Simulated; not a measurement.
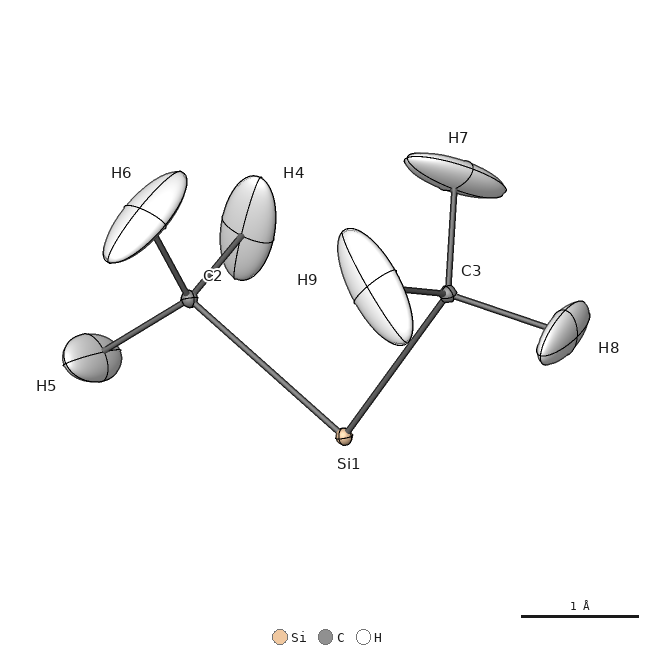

Displacement ellipsoids at the 50 % level, from the internal vibrations of the free molecule (harmonic, no overall translation or rotation; no half-axis is drawn under 0.075 Å). Vibrations computed with RKS PBE0-D4/def2-TZVP. Temperature: 200 K.

Question: Which atom moves most?

Answer: H4, H9, with U_eq = 0.0591 Å².

Question: Does H4 move more along its bond or across it?

Answer: Across it: the root-mean-square amplitude is 0.079 Å along the bond and up to 0.381 Å across, since bending and torsion are softer than stretching.

List U_eq and the three principal root-mean-square amplitudes for each kind of atom.

```tsv
atom	U_eq (Å²)	rms amplitudes (Å)
Si1	0.00074	0.019, 0.030, 0.031
C2, C3	0.0017	0.033, 0.039, 0.050
H4, H9	0.0591	0.079, 0.161, 0.381
H5, H8	0.0418	0.084, 0.142, 0.313
H6, H7	0.0493	0.080, 0.158, 0.341
```

Time and hardware: a run of the PBE0-D4/def2-TZVP vibrational analysis behind this (9 atoms in its input) took 41 s (wall time) on 4 threads of Arm Neoverse V1. The host was shared, so the time is rough. The program was a development build.
